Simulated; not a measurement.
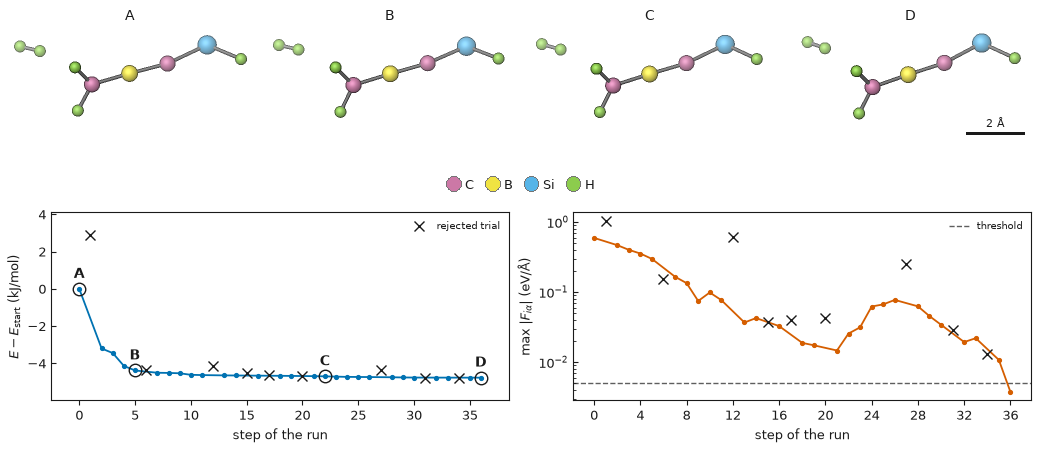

Frames of a relaxation of C$_{2}$H$_{5}$BSi, marked on the history of the run. Style: ball-and-stick. Shown from a free direction.



The calculation used RKS PBE0-D4/def2-TZVP. Settings: force threshold 0.005 eV/Å; at most 200 steps.

What happens along the run?

An H atom moves most after the best rigid fit: 0.37 Å. By element the largest moves are H 0.37 Å, Si 0.22 Å, C 0.17 Å, B 0.09 Å. Some distances before and after: H–H 0.770 → 0.747 Å, B–C 1.432 → 1.411 Å, C–H 1.104 → 1.085 Å, H–Si 1.526 → 1.509 Å. Bond angles that change, for instance: C–Si–H 104.9° → 100.3°. Over 27 accepted moves (36 points after the start) the energy falls by 4.76 kJ/mol. Largest force component: 0.59 eV/Å at the start, 0.0038 eV/Å at the end. The line search rejected the trial steps at points 1, 6, 12, 15, 17, 20, 27, 31 and more of the run, counted from 0. From step 0 to 5: an H atom moves most (0.11 Å), energy −4.38 kJ/mol. From step 5 to 22: an H atom moves most (0.13 Å), energy −0.32 kJ/mol. From step 22 to 36: an H atom moves most (0.25 Å), energy −0.07 kJ/mol.

Limits of the set-up: the start holds two separate molecules, 2.8 Å apart at their closest, whose relative position is a soft coordinate.

Time and hardware: the PBE0-D4/def2-TZVP run behind this (9 atoms in its input) took 88 s (wall time) on 2 threads of Arm Neoverse V2. The command was `dft run in.yaml --threads 2 --pin off --events-out ev --progress --plain --max-ram 4352MiB`. The host was shared, and the program was a development build.
